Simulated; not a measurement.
# Single-point calculation of Ge₃Si

The run: single-point calculation of Ge₃Si (R3m, 4 atoms in the cell). Method and program: DFT, HSE06, plane waves, PAW (unnamed code).

The structure was built on a prototype by a generator. The run did not end well. The geometry comes from this level: r2SCAN.

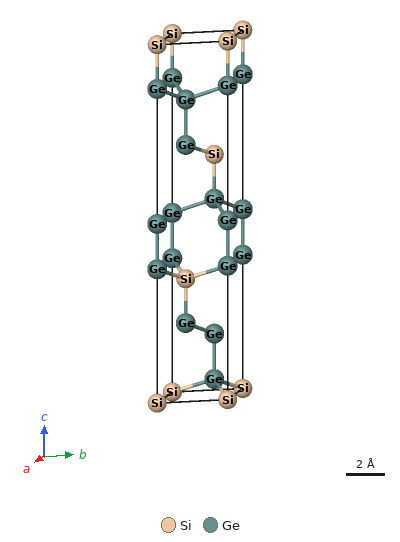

**Figure 1.** The structure (ball-and-stick view of the cell 3 times as large as that of the calculation, set on its symmetry axes, seen slightly off an axis). An atom can appear more than once, as a periodic image.

Input file
```yaml
crystal:
  lattice:
    - [1.9838896584, 1.1453992283, 6.4671923426]
    - [-1.9838896584, 1.1453992283, 6.4671923426]
    - [0.0, -2.2907984566, 6.4671923426]
  atoms:
    - { symbol: Si, position: [1.0000856435, 8.56435e-05, 8.56435e-05] }
    - { symbol: Ge, position: [0.5000462168, 0.5000462168, 0.5000462168] }
    - { symbol: Ge, position: [0.3734068926, 0.3734068926, 0.3734068926] }
    - { symbol: Ge, position: [0.8764612472, 0.8764612472, 0.8764612472] }
kpoints:
  mp_grid: { grid: [6, 6, 6] }
  band_path:
    path:
      - [0.0, 0.0, 0.0]
      - [-0.5, -0.5, -0.5]
      - [-0.5, -0.1875784446, -0.8124215554]
      - [-0.1875784446, 0.1875784446, -0.5]
      - [0.0, 0.0, -0.5]
      - [0.0, 0.3437892223, -0.3437892223]
      - [-0.3437892223, 0.0, -0.6562107777]
      - [-0.5, 0.0, -0.5]
      - [0.0, 0.5, 0.5]
    npoints: 1
hamiltonian:
  xc: hse06
scf:
  occupations: { method: fixed }
  n_extra_bands: 5
output:
  forces: true
  stress: true
  eigenvalues: true
```

Command:
```bash
dft run input.yaml --threads 2 --pin off --max-ram 2211MiB --backend cpu --events-out ev --progress --plain --runs-dir out
```

Output
```
Warning: output.stress: scf.convergence.dr2_threshold = 1e-7 eV (the SCF's general default) is looser than the 4e-10 eV advised for a printed stress (1e-10 eV for each atom of the cell: 4). What an SCF threshold leaves in a stress goes as its square root, and in the free energy as the threshold itself, and one threshold admits the most on a small cell: of the crystals measured, under no hybrid functional and no lock of the moments, on runs that ended without the residual-converged pass, on stresses that held no estimate of that error, the worst erred by over 100 MPa in a component at 1e-7 eV an atom and by under 5 at 1e-10. Set scf.convergence.dr2_threshold to 4e-10 eV or tighter. The threshold is an SCF's pass mark: one that does not reach it within its budget of iterations ends unconverged, or closes short of it on a stop that the run arms, and scf.convergence.dr2_threshold's page says what that costs each kind of run
Warning: output.stress: scf.exx.energy_threshold = 1e-6 eV is looser than the 4e-8 eV advised for a stress under a hybrid functional (1e-8 eV for each atom of the cell: 4). Every SCF of the exchange loop can meet its threshold on dr2 while the loop round them stops early: no threshold on dr2 bounds what that leaves in the stress. Set scf.exx.energy_threshold to 4e-8 eV or tighter. The threshold is the loop's pass mark: a loop that does not reach it within its budget of cycles ends unconverged, and scf.exx.energy_threshold's page has the law
basis.fft_grid_basis auto: the FFT boxes are laid along the combinations [[1, 0, -1], [0, 1, -1], [0, 0, 1]] of the cell's own vectors, 3.968, 3.968 and 6.861 Å long. The dense box has 27×27×48 points. Along the cell's own vectors, as sized, it would have 48×48×48, 3.16 times as many. Of the 6 symmetry operations that the crystal satisfies within crystal.symmetry.tolerance (time reversal apart; of a slab, those that keep its plane) the dense box along the cell's own vectors carries 6, and the one as laid loses 4 of those. basis.fft_grid_basis: typed keeps the cell's own vectors: state it where this run's energies or levels are differenced outside the engine with another run's, or held beside a run that keeps those vectors.
scf.n_extra_bands = 5 over 23 filled bands (N_el = 46.0): the run solves 28 bands
Engine: dft, aarch64-unknown-linux-gnu
Pseudopotentials: kind: paw
Pseudopotential: Si, paw, valence charge 4, recommended cutoff 420 eV (normal), Si.paw
Pseudopotential: Ge, paw, valence charge 14, recommended cutoff 420 eV (normal), Ge.paw
Functional definition: HSE06
  parameter a = 0.25
  parameter omega = 0.11/bohr
  exchange = pbe_x - a*pbe_x_sr(omega) + a*exact_x_sr(omega)
  correlation = pbe_c
davidson cushion auto → on  (no smearing: the cushion is to keep the highest requested band from converging to the state above it; pin scf.eigensolver.cushion to override)
Crystal: 4 atoms, lattice volume = 88.174 Å³
Basis set: ecut = 420 eV, 1731 PW (Γ), FFT grids on a1−a3, a2−a3, a3, exchange–correlation on 54×54×96 points (8 copies of the dense FFT grid, shifted against one another)
Bands: 28, of which v1, the nominal top of the filled ones, is band 23 counted from 1 (22 counted from 0)
Symmetry: 6 space group operations
Space group: R3m (ITA 160), of the structure as read, at distance tolerance 4.5e-5 Å
k-points: 32 of 216 (time reversal used)
Non-local potential: Si, projectors of the file, l = 0: 2, l = 1: 2, l = 2: 2
Non-local potential: Ge, projectors of the file, l = 0: 2, l = 1: 2, l = 2: 3, l = 3: 1
PAW form: soft (Blöchl's): semilocal exchange-correlation on the pseudo side does not see the compensation charge
PAW frozen core: Si, regenerated for the run's functional, and the local potential with it (the file was generated under x = pbe(κ = 0.804, μ = 0.2195149727645171), c = pbe(β = 0.06672455060314922))
PAW frozen core: Ge, regenerated for the run's functional, and the local potential with it (the file was generated under x = pbe(κ = 0.804, μ = 0.2195149727645171), c = pbe(β = 0.06672455060314922))
PAW one-centre angular grid: Si, 110 points (default); XC on 64 Gauss nodes
PAW one-centre angular grid: Ge, 590 points (default); XC on 64 Gauss nodes
Initial density: superposition of atomic densities (neutral atoms: chi_scale 0, normalization atom), corrected by the library's trained network
Initial wavefunctions: pseudopotential atomic-orbital guess
Functional: x = pbe(κ = 0.804, μ = 0.2195149727645171), c = pbe(β = 0.06672455060314922), warm-up for x = pbe(κ = 0.804, μ = 0.2195149727645171) + 0.25 (exact − pbe) at short range (hse, ω = 0.20786987370883472 Å⁻¹), c = pbe(β = 0.06672455060314922); HSE06 as pw.x's `hse` composes it (authors' and Libxc's form: `xc: wpbeh`)
SCF iter   1: F=—  HF=-13520.626777 eV  |F-HF|=—  |Δ(HF+E_count)|=         —  Δρ=1.00e-3  dr2=9.38e-4  ethr=1.77e-3  ⟨swp⟩=6.9  Hψ=3718  notcnv=0
preconditioner: auto → none  [insulator: Δε(μ)=0.384 eV  Ē_g=20.902 eV  n_scr=28 (ndim 8)  ℏωp=26.8 eV  f_vac=0.032]
SCF iter   2: F=—  HF=-13520.627417 eV  |F-HF|=—  |Δ(HF+E_count)|=   6.40e-4  Δρ=4.60e-4  dr2=1.67e-4  ethr=2.04e-6  ⟨swp⟩=5.1  Hψ=3083  notcnv=0  defer=5
SCF iter   3: F=—  HF=-13520.627516 eV  |F-HF|=—  |Δ(HF+E_count)|=   9.87e-5  Δρ=1.54e-4  dr2=6.73e-5  ethr=3.64e-7  ⟨swp⟩=3.6  Hψ=2432  notcnv=0
iter 4 solved again at ethr=1.05e-8 eV; its pass at ethr=1.46e-7 eV (dr2=4.83e-6 eV) is discarded
SCF iter   4: F=-13520.627501 eV  HF=-13520.627503 eV  |F-HF|=1.70e-6  |Δ(HF+E_count)|=   1.32e-5  Δρ=5.60e-5  dr2=4.98e-6  ethr=1.05e-8  ⟨swp⟩=2.9  Hψ=4288  notcnv=0
SCF 1 stopped early in 4 iterations: F = -13520.627501 eV  dr2 = 4.98e-6
  greatest PAW one-centre occupation: 0.998 electrons in one spin orbital (limit 2), on the Ge atom at site 1 (counted from 0), in its partial waves of l = 2
Initial density: handed on by an earlier stage of this run
Initial wavefunctions: those handed on with the density
Functional: x = pbe(κ = 0.804, μ = 0.2195149727645171) + 0.25 (exact − pbe) at short range (hse, ω = 0.20786987370883472 Å⁻¹), c = pbe(β = 0.06672455060314922); HSE06 as pw.x's `hse` composes it (authors' and Libxc's form: `xc: wpbeh`)
Exchange kernel: α = 0.2500, screened, ω = 0.2079 Å⁻¹, Wigner–Seitz truncation, v(0) = 1046.7605 eV·Å³, q-mesh 6×6×6, nearest image of the exchange supercell L = 23.81 Å, pair-density grid 24×24×45, without the augmentation charges, whose exchange is taken in its separable form (the finest that the files' search goes to), smooth part of the exact exchange by density-matrix convolution
Frozen-core exchange: fock
SCF iter   1: F=—  HF=-13523.794163 eV  |F-HF|=—  |Δ(HF+E_count)|=         —  Δρ=1.08e-2  dr2=3.64e-2  ethr=1.08e-7  ⟨swp⟩=8.0  Hψ=5291  notcnv=0
preconditioner: auto → none  [insulator: Δε(μ)=0.927 eV  Ē_g=9.731 eV  n_scr=28 (ndim 8)  ℏωp=15.8 eV  f_vac=0.028]
SCF iter   2: F=—  HF=-13523.765195 eV  |F-HF|=—  |Δ(HF+E_count)|=   2.90e-2  Δρ=3.00e-3  dr2=6.79e-3  ethr=1.08e-7  ⟨swp⟩=5.1  Hψ=4011  notcnv=0
SCF iter   3: F=—  HF=-13523.764575 eV  |F-HF|=—  |Δ(HF+E_count)|=   6.21e-4  Δρ=1.58e-3  dr2=2.19e-3  ethr=1.08e-7  ⟨swp⟩=4.5  Hψ=3786  notcnv=0
SCF iter   4: F=—  HF=-13523.779651 eV  |F-HF|=—  |Δ(HF+E_count)|=   1.51e-2  Δρ=1.54e-3  dr2=1.57e-3  ethr=1.08e-7  ⟨swp⟩=5.0  Hψ=3996  notcnv=0
SCF iter   5: F=—  HF=-13523.779168 eV  |F-HF|=—  |Δ(HF+E_count)|=   4.83e-4  Δρ=2.59e-4  dr2=1.46e-4  ethr=1.08e-7  ⟨swp⟩=4.2  Hψ=3619  notcnv=0
SCF iter   6: F=—  HF=-13523.779133 eV  |F-HF|=—  |Δ(HF+E_count)|=   3.52e-5  Δρ=6.76e-5  dr2=3.52e-5  ethr=1.08e-7  ⟨swp⟩=3.3  Hψ=2249  notcnv=0
SCF iter   7: F=—  HF=-13523.779399 eV  |F-HF|=—  |Δ(HF+E_count)|=   2.66e-4  Δρ=1.33e-4  dr2=1.57e-5  ethr=7.44e-9  ⟨swp⟩=4.9  Hψ=3852  notcnv=0
SCF iter   8: F=-13523.779394 eV  HF=-13523.779394 eV  |F-HF|=3.27e-7  |Δ(HF+E_count)|=   4.77e-6  Δρ=2.05e-5  dr2=1.12e-6  ethr=7.44e-9  ⟨swp⟩=3.8  Hψ=2883  notcnv=0
SCF 2 stopped early in 8 iterations: F = -13523.779394 eV  dr2 = 1.12e-6
  Residual-converged pass: ⟨swp⟩=3.0  Hψ=2079  notcnv=0  max |occ|·‖R‖ = 6.2e-6 eV (tolerance 6.7e-6 eV)  dr2=1.11e-6  dr2_onsite=7.65e-8  max |Δocc| = 0.0e0
hybrid outer 1: dexx = +1.744e-2 eV, tail = 8.45e-5 eV
Exchange kernel: α = 0.2500, screened, ω = 0.2079 Å⁻¹, Wigner–Seitz truncation, v(0) = 1046.7605 eV·Å³, q-mesh 6×6×6, nearest image of the exchange supercell L = 23.81 Å, pair-density grid 24×24×45, without the augmentation charges, whose exchange is taken in its separable form (the finest that the files' search goes to), smooth part of the exact exchange by density-matrix convolution
Frozen-core exchange: fock
SCF iter   1: F=—  HF=-13523.780085 eV  |F-HF|=—  |Δ(HF+E_count)|=         —  Δρ=8.49e-5  dr2=2.57e-6  ethr=9.18e-7  ⟨swp⟩=3.0  Hψ=2077  notcnv=0
preconditioner: auto → none  [insulator: Δε(μ)=0.984 eV  Ē_g=9.744 eV  n_scr=28 (ndim 8)  ℏωp=15.8 eV  f_vac=0.029]
SCF iter   2: F=—  HF=-13523.780086 eV  |F-HF|=—  |Δ(HF+E_count)|=   9.38e-7  Δρ=1.01e-5  dr2=2.40e-7  ethr=5.10e-9  ⟨swp⟩=4.0  Hψ=3437  notcnv=0
SCF iter   3: F=—  HF=-13523.780087 eV  |F-HF|=—  |Δ(HF+E_count)|=   1.21e-6  Δρ=1.09e-5  dr2=9.77e-8  ethr=1.12e-10  ⟨swp⟩=5.0  Hψ=3577  notcnv=0  defer=3
SCF iter   4: F=—  HF=-13523.780087 eV  |F-HF|=—  |Δ(HF+E_count)|=   2.94e-8  Δρ=3.85e-6  dr2=1.28e-8  ethr=1.12e-10  ⟨swp⟩=3.3  Hψ=2861  notcnv=0
SCF iter   5: F=—  HF=-13523.780087 eV  |F-HF|=—  |Δ(HF+E_count)|=   9.53e-9  Δρ=2.29e-6  dr2=1.06e-8  ethr=1.72e-11  ⟨swp⟩=4.8  Hψ=3219  notcnv=0  defer=3
SCF iter   6: F=—  HF=-13523.780087 eV  |F-HF|=—  |Δ(HF+E_count)|=  2.38e-10  Δρ=1.63e-6  dr2=4.17e-9  ethr=1.72e-11  ⟨swp⟩=3.8  Hψ=2904  notcnv=0
SCF iter   7: F=-13523.780087 eV  HF=-13523.780087 eV  |F-HF|=3.27e-11  |Δ(HF+E_count)|=   3.36e-9  Δρ=1.08e-7  dr2=2.42e-10  ethr=6.71e-12  ⟨swp⟩=3.1  Hψ=2760  notcnv=0
SCF 3 converged in 7 iterations: F = -13523.780087 eV  dr2 = 2.42e-10
```

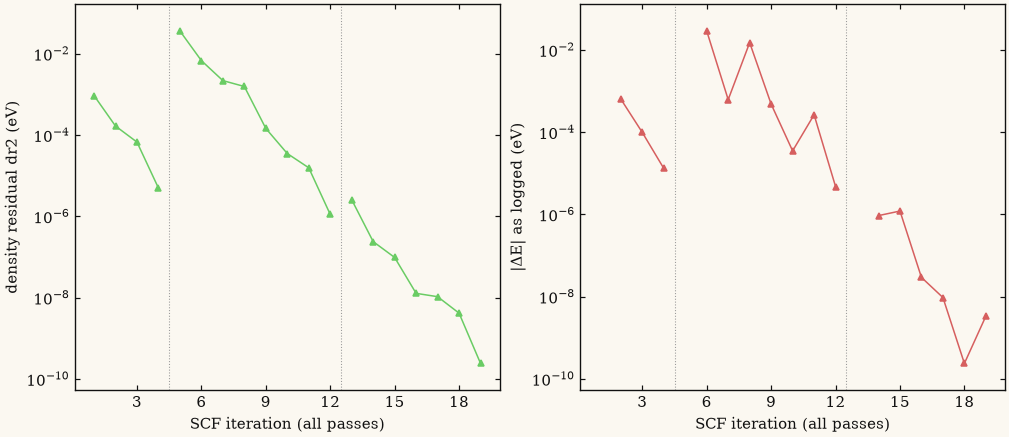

**Figure 2.** Convergence of the self-consistent field: density residual dr2 and size of the energy change against the SCF iteration. The run starts with a semilocal functional; after that each stretch between dotted lines is one SCF of the hybrid functional between two exact rebuilds of the exchange operator by the outer loop. Early passes are stopped at a loose threshold. The passes take 4, 8 and 7 iterations.

```
  Residual-converged pass: ⟨swp⟩=3.0  Hψ=1919  notcnv=0  max |occ|·‖R‖ = 6.2e-7 eV (tolerance 6.3e-7 eV)  dr2=2.41e-10  dr2_onsite=4.48e-11  max |Δocc| = 0.0e0
```

Outcome

- outcome: stopped at the time limit
- space group (tolerance 0.01 Å): R3m (160)
- hardware: 2 threads of Arm Neoverse V2, 24 GiB of memory available, shared host
- wall time: 26 min (CPU time 50 min)
- peak memory: 1.9 GiB

What went wrong

The run was cut off by its time limit, so the output is incomplete. The program warns: the exchange loop's threshold is looser than advised for the stress; the SCF threshold is looser than advised for the printed stress.
